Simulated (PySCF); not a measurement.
**Run report: AlHO$_{2}$, single-point calculation**

System: AlHO$_{2}$.
Method: RKS r2SCAN-D4/def2-TZVPP, density fitting (PySCF 2.14.0).

The geometry comes from this level: PBE0-D4/def2-TZVP.

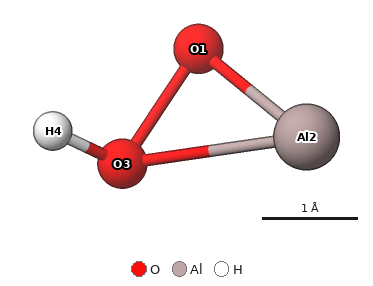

**Figure 1.** The structure as given in the input (ball-and-stick view, seen at a tilt; atoms are numbered from 1 in the order of the input). Sticks mark near contacts. Bond lengths as drawn: Al–O 1.79 to 2.11 Å, H–O 0.97 Å and O–O 1.47 Å.

Input file
```python
import json, numpy as np
from pyscf import gto, scf, dft, mp, cc
EV, BOHR = 27.211386245988, 0.529177210903
mol = gto.M(atom="""
O 0.633594 0.175494 1.709511
Al -0.856553 -0.268719 0.818179
O 1.110904 0.329596 0.328892
H 1.270492 1.280740 0.276602
""", basis="def2-tzvpp", charge=0, spin=0, max_memory=4335, verbose=0)
def mean_field(mol, dm=None):
    mf = dft.RKS(mol, xc="r2scan").density_fit()
    mf.conv_tol = 1e-9; mf.grids.level = 4
    mf.kernel(dm0=dm)
    if not mf.converged: mf = mf.newton().run(mf.mo_coeff, mf.mo_occ)
    assert mf.converged
    return mf
def d4(mol):
    from pyscf.dispersion.dftd4 import DFTD4Dispersion
    real = gto.M(atom=[(mol.atom_pure_symbol(i), mol.atom_coord(i)) for i in range(4)], unit='B', charge=mol.charge, spin=None, basis='def2-svp', verbose=0)
    r = DFTD4Dispersion(real, xc="r2scan", atm=True).get_dispersion(grad=True); return r["energy"], r["gradient"]
def energy_and_gradient(mol, dm=None):
    mf = mean_field(mol, dm); e, g = d4(mol)
    return mf, (mf.e_tot + e) * EV, (mf.nuc_grad_method().kernel()[:4] + g) * EV / BOHR
out = {}
mf = mean_field(mol); e = d4(mol)[0]
out.update(energy=(mf.e_tot + e) * EV, converged=True, dispersion=e * EV)
out['s2'] = mf.spin_square()[0]; out['nelec'] = mol.nelec
print(f"Total energy {out['energy']:.6f} eV, <S^2> {out['s2']:.4f}")
json.dump(out, open("out.json", "w"), default=float)
```

Run on 2 threads of AMD EPYC, 23 GiB of memory available, shared host.

Run as:
```bash
OMP_NUM_THREADS=2 python run.py
```

Output
```
Total energy -10704.479601 eV, <S^2> 0.0000
```

Summary

- outcome: converged
- total energy: −10704.4796 eV
- dispersion energy: −0.0120 eV
- wall time: 4.4 s (CPU time 8.1 s)
- peak memory: 0.51 GiB
